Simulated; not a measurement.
## Electron–phonon scattering in Au-Pt-Au stack of (111) layers

Question: is the lattice of Au-Pt-Au stack of (111) layers stable, and if so, what are its coupling constant and resistivity?

Calculated with an electronic-structure code; DFT PBEsol, scalar-relativistic, plane waves, PAW.

### Step 1. The structure

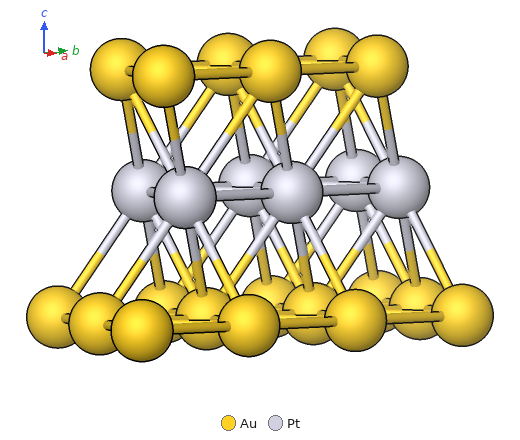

The cell as given, from the side, with the c axis up (gold yellow, platinum light grey). 2×3×1 cells are drawn. Some periodic images of atoms are drawn too.

The cell holds 3 atoms: 2 Au and 1 Pt. Its edges and angles: a = 2.772 Å, b = 2.772 Å, c = 15.526 Å, α = 90.0°, β = 90.0°, γ = 120.0°. Vacuum lies along c.

### Step 2. Rough relaxation

The start is far from rest, so a relaxation with loose thresholds does the first part.

Contents of input.yaml:

```yaml
crystal:
  lattice:
    - [2.77186, 0.0, 0.0]
    - [-1.38593, 2.4005, 0.0]
    - [0.0, 0.0, 15.52643]
  atoms:
    - { symbol: Au, position: [0.0, 0.0, 0.35423477] }
    - { symbol: Pt, position: [0.33333333, 0.66666667, 0.5] }
    - { symbol: Au, position: [0.66666667, 0.33333333, 0.64576523] }
  periodic: [true, true, false]
kpoints:
  mp_grid: { grid: [9, 9, 1] }
hamiltonian:
  xc: pbesol
scf:
  occupations: { method: gaussian, width: 0.1 }
output:
  forces: true
  stress: true
  eigenvalues: true
relax:
  adjacent_minimum: "off"
  f_tol: 0.05
  max_steps: 80
  cell: { stress_2d_tol: 0.02 }
```

On the command line:

```bash
> dft run input.yaml --threads 4 --pin off --max-ram 16384MiB --backend cpu --events-out ev --progress --plain --runs-dir out
```

Numbers of over 12 decimals in the logs are rounded to 6 here.

The program printed:

```text
Warning: crystal.periodic: the lattice vector that does not repeat stood 0.000° off the slab's normal, 15.526 Å along it as the deck builds it. The run solves the slab on a vector along the normal, 32.853 Å long, with every atom where it was (on the deck's vector they left 11.00 Å outside them, and the widest stretch free of ions among them is 2.26 Å). A fractional position that the run reports is one of the run's ce [...]
The last accepted step is kept in <dir> (removed where the run ends without a failure and the disk answers)
crystal.periodic: the lattice vector that does not repeat stood 0.000° off the slab's normal, 15.526 Å along it as the deck builds it. The run solves the slab on a vector along the normal, 32.853 Å long, with every atom where it was (on the deck's vector they left 11.00 Å outside them, and the widest stretch free of ions among them is 2.26 Å). A fractional position that the run reports is one of the run's cell, which [...]
Engine: dft, aarch64-unknown-linux-gnu
Pseudopotentials: kind: paw
Pseudopotential: Au, paw, valence charge 19, recommended cutoff 420 eV (normal), Au.paw
Pseudopotential: Pt, paw, valence charge 18, recommended cutoff 420 eV (normal), Pt.paw
Functional definition: PBEsol
  exchange = pbesol_x
  correlation = pbesol_c
Crystal: 3 atoms, lattice volume = 218.598 Å³
Basis set: ecut = 420 eV, 4321 PW (Γ), exchange–correlation on 40×40×450 points (8 copies of the dense FFT grid, shifted against one another)
Bands: 34, of which v1, the nominal top of the filled ones, is band 28 counted from 1 (27 counted from 0)
Symmetry: 12 space group operations
Space group: P-3m1 (ITA 164), of the structure as read, at distance tolerance 6.0e-5 Å
k-points: 12 of 81
Non-local potential: Au, projectors of the file, l = 0: 3, l = 1: 2, l = 2: 2, l = 3: 1
Non-local potential: Pt, projectors of the file, l = 0: 3, l = 1: 2, l = 2: 2, l = 3: 1
PAW form: soft (Blöchl's): semilocal exchange-correlation on the pseudo side does not see the compensation charge
PAW frozen core: Au, regenerated for the run's functional, and the local potential with it (the file was generated under x = pbe(κ = 0.804, μ = 0.219515), c = pbe(β = 0.066725))
PAW frozen core: Pt, regenerated for the run's functional, and the local potential with it (the file was generated under x = pbe(κ = 0.804, μ = 0.219515), c = pbe(β = 0.066725))
PAW one-centre angular grid: Au, 590 points (default); XC on 64 Gauss nodes
PAW one-centre angular grid: Pt, 590 points (default); XC on 64 Gauss nodes
Initial density: superposition of atomic densities (neutral atoms: chi_scale 0, normalization atom), corrected by the library's trained network
Initial wavefunctions: pseudopotential atomic-orbital guess
Functional: x = pbesol(κ = 0.804, μ = 0.123457), c = pbesol(β = 0.046)
SCF iter   1: F=—  HF=-38397.061153 eV  |F-HF|=—  |Δ(HF+E_count)|=         —  Δρ=4.52e-3  dr2=1.58e-1  ethr=1.77e-3  ⟨swp⟩=15.5  Hψ=3288  notcnv=0
preconditioner: auto → LDOS  [insulator: Δε(μ)=0.314 eV  Ē_g=8.878 eV  σ=0.100 eV  W_gap=0.96  n_scr=22 (ndim 8)  ℏωp=14.2 eV  f_vac=0.743  D(μ)=0.06/eV (n_scr^D=2)  ε∞_Penn≈3.6  β→1.0]
SCF iter   2: F=—  HF=-38397.065052 eV  |F-HF|=—  |Δ(HF+E_count)|=   3.90e-3  Δρ=4.25e-3  dr2=1.12e-1  ethr=2.83e-4  ⟨swp⟩=3.2  Hψ=1099  notcnv=0  defer=13
SCF iter   3: F=—  HF=-38397.045871 eV  |F-HF|=—  |Δ(HF+E_count)|=   1.92e-2  Δρ=1.05e-3  dr2=3.92e-3  ethr=2.01e-4  ⟨swp⟩=2.8  Hψ=712  notcnv=0  defer=13
SCF iter   4: F=—  HF=-38397.045841 eV  |F-HF|=—  |Δ(HF+E_count)|=   3.03e-5  Δρ=2.80e-4  dr2=1.65e-4  ethr=6.99e-6  ⟨swp⟩=3.4  Hψ=957  notcnv=0  defer=13
SCF iter   5: F=—  HF=-38397.045863 eV  |F-HF|=—  |Δ(HF+E_count)|=   2.26e-5  Δρ=7.30e-5  dr2=1.54e-5  ethr=2.94e-7  ⟨swp⟩=3.7  Hψ=983  notcnv=0  defer=13
SCF iter   6: F=—  HF=-38397.045859 eV  |F-HF|=—  |Δ(HF+E_count)|=   3.93e-6  Δρ=2.37e-5  dr2=1.27e-6  ethr=2.75e-8  ⟨swp⟩=3.7  Hψ=947  notcnv=0  defer=13
SCF iter   7: F=—  HF=-38397.045862 eV  |F-HF|=—  |Δ(HF+E_count)|=   2.70e-6  Δρ=7.12e-6  dr2=1.09e-7  ethr=2.27e-9  ⟨swp⟩=3.2  Hψ=952  notcnv=0  defer=13
iter 8 did not close the SCF: its close was put off until two iterations running show no level that it waits for move by more than its bar (scf_convergence_deferred on its scf_iter line)
SCF iter   8: F=-38397.045862 eV  HF=-38397.045862 eV  |F-HF|=2.56e-8  |Δ(HF+E_count)|=   1.59e-7  Δρ=1.13e-6  dr2=3.39e-9  ethr=1.79e-10  ⟨swp⟩=20.7  Hψ=2798  notcnv=0
iter 9 did not close the SCF: its close was put off until two iterations running show no level that it waits for move by more than its bar (scf_convergence_deferred on its scf_iter line)
SCF iter   9: F=-38397.045862 eV  HF=-38397.045862 eV  |F-HF|=1.32e-9  |Δ(HF+E_count)|=   2.65e-8  Δρ=1.91e-7  dr2=6.14e-11  ethr=6.06e-12  ⟨swp⟩=5.7  Hψ=1610  notcnv=0
SCF iter  10: F=-38397.045862 eV  HF=-38397.045862 eV  |F-HF|=1.96e-10  |Δ(HF+E_count)|=   1.26e-9  Δρ=4.35e-8  dr2=3.62e-12  ethr=1.00e-12  ⟨swp⟩=3.4  Hψ=1184  notcnv=0
SCF 1 converged in 10 iterations: F = -38397.045862 eV  dr2 = 3.62e-12
  greatest PAW one-centre occupation: 1.001 electrons in one spin orbital (limit 2), on the Au atom at site 2 (counted from 0), in its partial waves of l = 0
relax step   1: F+E_penalty+E_count = -38397.04586231 eV  Δ(F+E_penalty+E_count) = +0.000e0 eV  max|allowed force component| = 8.201e-1 eV/Å  Δτ_max = 0.0000 Å  P = +1.811 N/m  Ω = 218.598 Å³  fix = [c, alpha, beta]  reactions: c +0.000 N/m  (10 SCF iters, dr2 threshold 1.00e-7 eV, accepted)
Crystal: 3 atoms, lattice volume = 219.153 Å³
Initial density: handed on by an earlier stage of this run
Initial wavefunctions: those handed on with the density
iter 1 solved again at ethr=3.84e-4 eV; its pass at ethr=3.10e-3 eV (dr2=2.15e-1 eV) is discarded
SCF iter   1: F=—  HF=-38397.141267 eV  |F-HF|=—  |Δ(HF+E_count)|=         —  Δρ=7.45e-3  dr2=2.17e-1  ethr=3.84e-4  ⟨swp⟩=2.8  Hψ=3007  notcnv=0
preconditioner: auto → LDOS  [metal: Δε(μ)=0.039 eV  Ē_g=8.625 eV  σ=0.100 eV  W_gap=0.22  n_scr=22 (ndim 8)  ℏωp=14.2 eV  f_vac=0.733  D(μ)=1.64/eV (n_scr^D=12)  β→1.0]
SCF iter   2: F=—  HF=-38397.147637 eV  |F-HF|=—  |Δ(HF+E_count)|=   6.37e-3  Δρ=5.81e-3  dr2=1.88e-1  ethr=3.84e-4  ⟨swp⟩=3.3  Hψ=1011  notcnv=0  defer=1
SCF iter   3: F=—  HF=-38397.104847 eV  |F-HF|=—  |Δ(HF+E_count)|=   4.28e-2  Δρ=1.10e-3  dr2=2.06e-3  ethr=3.35e-4  ⟨swp⟩=3.0  Hψ=893  notcnv=0  defer=4
SCF iter   4: F=—  HF=-38397.105100 eV  |F-HF|=—  |Δ(HF+E_count)|=   2.53e-4  Δρ=3.65e-4  dr2=3.84e-4  ethr=3.68e-6  ⟨swp⟩=3.6  Hψ=1036  notcnv=0  defer=5
[...]
SCF iter   2: F=—  HF=-38397.150509 eV  |F-HF|=—  |Δ(HF+E_count)|=   6.81e-3  Δρ=3.12e-3  dr2=7.47e-2  ethr=5.25e-5  ⟨swp⟩=3.1  Hψ=990  notcnv=0
SCF iter   3: F=—  HF=-38397.136773 eV  |F-HF|=—  |Δ(HF+E_count)|=   1.37e-2  Δρ=5.58e-4  dr2=2.56e-3  ethr=5.25e-5  ⟨swp⟩=3.0  Hψ=878  notcnv=0
SCF iter   4: F=—  HF=-38397.136671 eV  |F-HF|=—  |Δ(HF+E_count)|=   1.02e-4  Δρ=3.05e-4  dr2=3.58e-4  ethr=4.57e-6  ⟨swp⟩=3.1  Hψ=868  notcnv=0
SCF iter   5: F=—  HF=-38397.136610 eV  |F-HF|=—  |Δ(HF+E_count)|=   6.08e-5  Δρ=5.51e-5  dr2=3.56e-6  ethr=6.39e-7  ⟨swp⟩=3.3  Hψ=816  notcnv=0
SCF iter   6: F=—  HF=-38397.136587 eV  |F-HF|=—  |Δ(HF+E_count)|=   2.26e-5  Δρ=1.76e-5  dr2=4.50e-7  ethr=6.36e-9  ⟨swp⟩=3.8  Hψ=1081  notcnv=0
iter 7 did not close the SCF: its close was put off until two iterations running show no level that it waits for move by more than its bar (scf_convergence_deferred on its scf_iter line)
SCF iter   7: F=-38397.136587 eV  HF=-38397.136587 eV  |F-HF|=2.12e-8  |Δ(HF+E_count)|=   1.13e-7  Δρ=5.85e-6  dr2=5.99e-8  ethr=5.36e-10  ⟨swp⟩=14.8  Hψ=2526  notcnv=0
SCF iter   8: F=-38397.136587 eV  HF=-38397.136587 eV  |F-HF|=3.84e-9  |Δ(HF+E_count)|=   5.36e-9  Δρ=2.14e-6  dr2=5.53e-9  ethr=1.07e-10  ⟨swp⟩=5.6  Hψ=1832  notcnv=0
SCF 3 converged in 8 iterations: F = -38397.136587 eV  dr2 = 5.53e-9
relax step   3: F+E_penalty+E_count = -38397.13658741 eV  Δ(F+E_penalty+E_count) = -3.154e-2 eV  max|allowed force component| = 2.648e-2 eV/Å  Δτ_max = 0.0792 Å  P = -2.097 N/m  Ω = 218.257 Å³  energy of the carried Pulay correction = +2.814e-5 eV  fix = [c, alpha, beta]  reactions: c -0.000 N/m  (8 SCF iters, dr2 threshold 3.00e-7 eV, accepted)
[...]
relax step   4: F+E_penalty+E_count = -38397.14353744 eV  Δ(F+E_penalty+E_count) = -6.950e-3 eV  max|allowed force component| = 9.820e-3 eV/Å  Δτ_max = 0.0233 Å  P = -0.333 N/m  Ω = 215.534 Å³  energy of the carried Pulay correction = +2.543e-4 eV  fix = [c, alpha, beta]  reactions: c -0.000 N/m  (8 SCF iters, dr2 threshold 3.00e-7 eV, accepted)
[...]
relax step   5: F+E_penalty+E_count = -38397.14367839 eV  Δ(F+E_penalty+E_count) = -1.410e-4 eV  max|allowed force component| = 2.581e-3 eV/Å  Δτ_max = 0.0003 Å  P = +0.038 N/m  Ω = 215.154 Å³  energy of the carried Pulay correction = +2.861e-4 eV  fix = [c, alpha, beta]  reactions: c +0.000 N/m  (6 SCF iters, dr2 threshold 1.32e-7 eV, accepted)
[...]
relax step   6: F+E_penalty+E_count = -38397.14367796 eV  Δ(F+E_penalty+E_count) = +4.356e-7 eV  max|allowed force component| = 5.173e-5 eV/Å  Δτ_max = 0.0004 Å  P = -0.000 N/m  Ω = 215.182 Å³  energy of the carried Pulay correction = +2.837e-4 eV  fix = [c, alpha, beta]  reactions: c -0.000 N/m  (7 SCF iters, dr2 threshold 1.72e-9 eV, accepted)
Initial wavefunctions: pseudopotential atomic-orbital guess (no wavefunctions were taken with the density)
iter 1 solved again at ethr=8.50e-7 eV; its pass at ethr=3.10e-3 eV (dr2=4.76e-4 eV) is discarded
SCF iter   1: F=—  HF=-38397.143424 eV  |F-HF|=—  |Δ(HF+E_count)|=         —  Δρ=1.83e-5  dr2=1.13e-7  ethr=8.50e-7  ⟨swp⟩=5.5  Hψ=4948  notcnv=0
eigensolver tolerance schedule: the retry pair's looser diagonalisation over-reported the residual by 4220.20 of it (diagonalisation noise at an unbounded share of the residual, at the tolerance the schedule requests for it); recorded, not acted on — ethr = c·dr2/N_el stays at c = 1.0e-1
SCF iter   2: F=—  HF=-38397.143397 eV  |F-HF|=—  |Δ(HF+E_count)|=   2.72e-5  Δρ=4.69e-6  dr2=3.03e-8  ethr=2.01e-10  ⟨swp⟩=7.1  Hψ=1832  notcnv=0
SCF iter   3: F=—  HF=-38397.143397 eV  |F-HF|=—  |Δ(HF+E_count)|=   7.56e-9  Δρ=2.58e-6  dr2=1.28e-8  ethr=5.40e-11  ⟨swp⟩=3.1  Hψ=945  notcnv=0
SCF iter   4: F=—  HF=-38397.143397 eV  |F-HF|=—  |Δ(HF+E_count)|=  4.73e-10  Δρ=8.11e-7  dr2=1.19e-9  ethr=2.29e-11  ⟨swp⟩=3.4  Hψ=910  notcnv=0
SCF iter   5: F=—  HF=-38397.143397 eV  |F-HF|=—  |Δ(HF+E_count)|=  2.84e-10  Δρ=1.98e-7  dr2=8.51e-11  ethr=2.12e-12  ⟨swp⟩=3.2  Hψ=910  notcnv=0
SCF iter   6: F=—  HF=-38397.143397 eV  |F-HF|=—  |Δ(HF+E_count)|=  3.71e-10  Δρ=3.96e-8  dr2=3.96e-12  ethr=1.00e-12  ⟨swp⟩=1.9  Hψ=574  notcnv=0
SCF iter   7: F=-38397.143397 eV  HF=-38397.143397 eV  |F-HF|=3.13e-10  |Δ(HF+E_count)|=  5.09e-11  Δρ=1.56e-8  dr2=3.43e-13  ethr=1.00e-12  ⟨swp⟩=16.0  Hψ=3268  notcnv=0
SCF 7 converged in 7 iterations: F = -38397.143397 eV  dr2 = 3.43e-13
relax step   7: F+E_penalty+E_count = -38397.14339685 eV  Δ(F+E_penalty+E_count) = +2.811e-4 eV  max|allowed force component| = 8.877e-5 eV/Å  Δτ_max = 0.0000 Å  P = +0.003 N/m  Ω = 215.182 Å³  fix = [c, alpha, beta]  reactions: c +0.000 N/m  stress off target by 2.50e-3 N/m on what of the cell is left free  SCF on the basis re-selected at this cell (its energy is not comparable with the rows above)  (7 SCF iters)
basis re-selected at this cell: Δ(F+E_penalty+E_count) = +2.811e-4 eV, ΔP = +0.003 N/m vs the last step (what re-selecting the basis moved, of the pressure what is left beyond the Pulay correction that the steps carried, after the strain that the cell walked since its last selection, with what the two solves' SCF thresholds leave and, on support functions, any second-order correction that the steps lacked; it is no m [...]
SCF converged after 7 iterations
Free energy (F): -38397.143397 eV
Harris-Foulkes:  -38397.143397 eV  (|F-HF|=3.13e-10)
Internal energy: -38397.137623 eV  (E = F + TS)
E sigma→0 (E₀):  -38397.140510 eV
Entropy (-TS):   -0.005774 eV (-1.925 meV/atom)
Fermi energy:    -5.321566 eV
--- Per-component energies (eV) ---
  E_band       = -2026.259570
  E_kinetic    = 1847.820467
  E_local      = -259873.701720  (includes V_loc(G=0)·N_el)
  E_nonlocal   = 358.444357
  E_hartree    = 128755.041872
  E_xc         = -712.661933
  E_vxc        = -850.443589  (∫ρ·V_xc dr)
  E_paw        = -28447.921475  (= ΣΔE_a)
  E_vpaw       = -1018.465670  (= ΣTr[D̂ρ^β])
  E_aug_tail   = 0.002945  (compensation charges beyond the density's cutoff)
  E_ewald      = 119674.931925
  E_core_change = 0.905939  (= ΣΔE_core)
  E_smearing   = -0.005774  (= −TS)
  E_closure    = 0.000000  (closes the sum)
  Σ components = -38397.143397   (vs F -38397.143397, Δ=0.00e0)
--- Forces (eV/Å), atoms counted from 1 ---
  atom   1  Au    -0.00000000     0.00000000    -0.00008877
  atom   2  Pt     0.00000000     0.00000000     0.00000000
  atom   3  Au     0.00000000    -0.00000000     0.00008877
  max |Σ_I F_I| component: 1.36e-20 eV/Å
--- 2D stress c σ (N/m, compression-positive) ---
        0.002505       0.000000       0.000000
        0.000000       0.002505       0.000000
        0.000000       0.000000       0.000000
  P = ½ c Tr σ = 0.0025 N/m
--- Band table (eV; the first three rows and the last of 12) ---
  k-point 0: bands = [... 24 lower, -7.6118, -7.4645, -7.4645, -6.9047, -5.8042, -5.8042, -5.2832, -0.3941 (-0.4024°), ... 2 higher]
  k-point 1: bands = [... 24 lower, -7.9034, -7.7457, -7.3948, -6.4714, -6.0459, -5.8327, -3.8825, -0.1283 (-0.1344°), ... 2 higher]
  k-point 2: bands = [... 24 lower, -8.1290, -7.9396, -6.8540, -6.6776, -5.9147, -5.0178, -1.9582, 0.6502 (0.6479°), ... 2 higher]
  k-point 11: bands = [... 24 lower, -6.9643, -6.9643, -5.9849, -0.8750, -0.8750, -0.4253, 0.9797, 1.3230, ... 2 higher]
  ° read free of the cell's end (the report's vacuum.weakly_bound_levels)
--- Relaxed structure (6 steps of the walk, 6 accepted, 1 SCFs on fresh bases) ---
  F+E_penalty+E_count = -38397.14339685 eV   max|allowed force component| = 8.877e-5 eV/Å   (the final SCF, on the basis selected at the relaxed cell)
  cell:  # Å, volume = 215.1823 Å³
    - [2.750119, 0.0, 0]
    - [-1.375059, 2.381673, 0]
    - [0, 0, 32.852855]
  atoms:
    - { symbol: Au, position: [-3.719564268257546e-18, 0, 0.163173] }
    - { symbol: Pt, position: [0.333333, 0.666667, 0.236303] }
    - { symbol: Au, position: [0.666667, 0.333333, 0.309432] }
```

Elapsed: 14 s, on 4 threads of Arm Neoverse V2, shared host; peak memory 0.57 GiB.

The steps of the relaxation:

```csv
step,energy less that of the first step (eV),largest force component (eV/Å),volume (Å³)
1,0.0000,0.8201,218.60
2,-0.0592,0.3161,219.15
3,-0.0907,0.0265,218.26
4,-0.0977,0.0098,215.53
5,-0.0978,0.0026,215.15
6,-0.0978,0.0001,215.18
7*,-0.0975,0.0001,215.18
```

Relaxation steps marked * repeat the geometry before them on a plane-wave basis chosen anew for their cell, so energy and pressure can jump there.

Forces are held to the 12 operations that the run works with; a distortion that breaks them can't arise in this run.

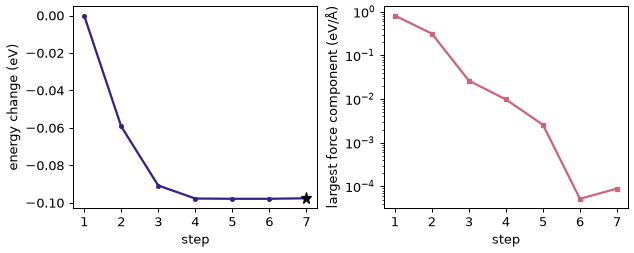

Energy and largest force along the relaxation. Stars mark steps on a basis chosen anew.

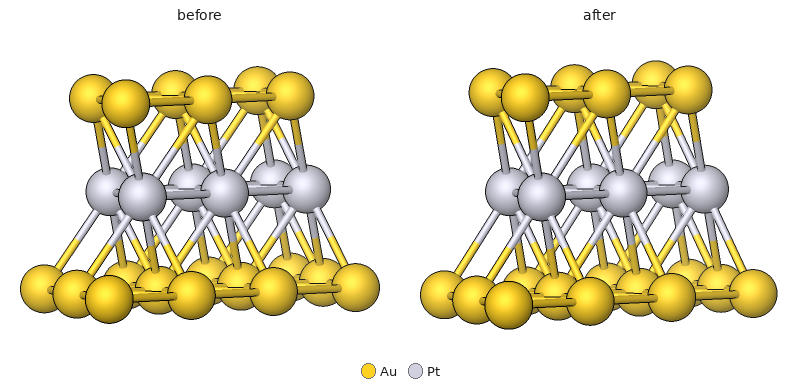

Before and after, at one scale.

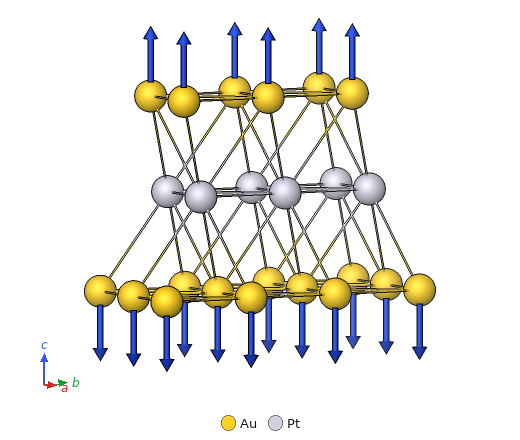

Displacements in the relaxation, exaggerated, measured against the changing cell; the longest in the cell stands for 0.14 Å. 2×3×1 cells are drawn. Some periodic images of atoms are drawn too.

```csv
cell as run,before,after,change
a (Å),2.772,2.750,-0.8 %
b (Å),2.772,2.750,-0.8 %
```

The atoms that moved most (Å, along periodic axes as changes of fractional coordinates times the final cell, across vacuum about the mean position):

```csv
atom,dx,dy,dz,length
Au3,0.000,0.000,0.139,0.139
Au1,0.000,0.000,-0.139,0.139
```

The relaxed structure:

```cif
data_structure
_symmetry_space_group_name_H-M 'P 1'
_symmetry_Int_Tables_number 1
_cell_length_a 2.7501
_cell_length_b 2.7501
_cell_length_c 32.8529
_cell_angle_alpha 90.000
_cell_angle_beta 90.000
_cell_angle_gamma 120.000
_cell_volume 215.18
loop_
_atom_site_label
_atom_site_type_symbol
_atom_site_fract_x
_atom_site_fract_y
_atom_site_fract_z
_atom_site_occupancy
Au1 Au 0.00000 0.00000 0.16317 1
Pt2 Pt 0.33333 0.66667 0.23630 1
Au3 Au 0.66667 0.33333 0.30943 1
```

This step gave:

- metallic on mesh: yes
- gap on the k-mesh: 0 eV

The relaxation ends with a largest force component of 8.9e-5 eV/Å.

(Continued in part 2 of 3.)

[Logs are printed without paths, hosts, clocks, repeated set-up lines and the standing remarks that a program may print on its own settings, such as how far it seeks lower states.]

[Hosts, paths, dates, database ids (printed as entryN), source tags and the programs' standing remarks are cut or masked in the printed files.]
